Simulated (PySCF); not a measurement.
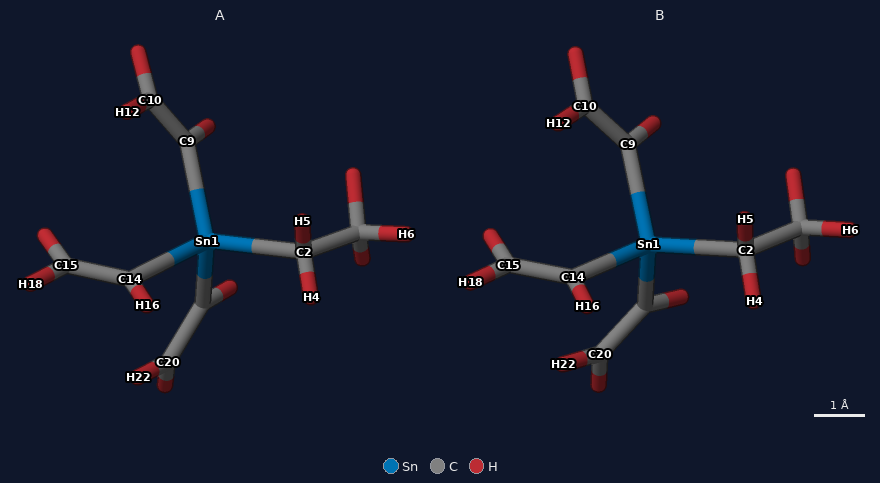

Two geometries of C₈H₁₄Sn, drawn at one scale. One is the start of a relaxation, the other its converged end. A stick model, seen at a tilt.

The calculation used PySCF, PBE0-D3(BJ)/def2-SVP geometry optimisation, gas phase. 

Which geometry has the lower energy?

Structure B is the relaxed one. The start comes from GFN2-xTB. Its atoms were then displaced at random by about 0.03 Å. The energy falls by 149.3 kJ/mol in 11 geometry steps. An H atom moves most after the best rigid fit: 0.42 Å. Largest moves by element: H 0.42 Å, C 0.23 Å, Sn 0.13 Å. Near-neighbour distances that change, for instance: C–Sn 2.299 → 2.142 Å, C–H 0.970 → 1.097 Å, C–H 1.187 → 1.102 Å, C–H 1.029 → 1.098 Å. Bond angles that change, for instance: C–Sn–C 105.6° → 112.0°, Sn–C–H 113.0° → 118.3°, C–C–H 127.0° → 122.3°.

Timing: a run of the PBE0-D3(BJ)/def2-SVP geometry optimisation behind this (23 atoms in its input) needed 6.1 min on one thread of Arm Neoverse V1, with a peak memory of 1 GiB. The host was shared with other jobs.
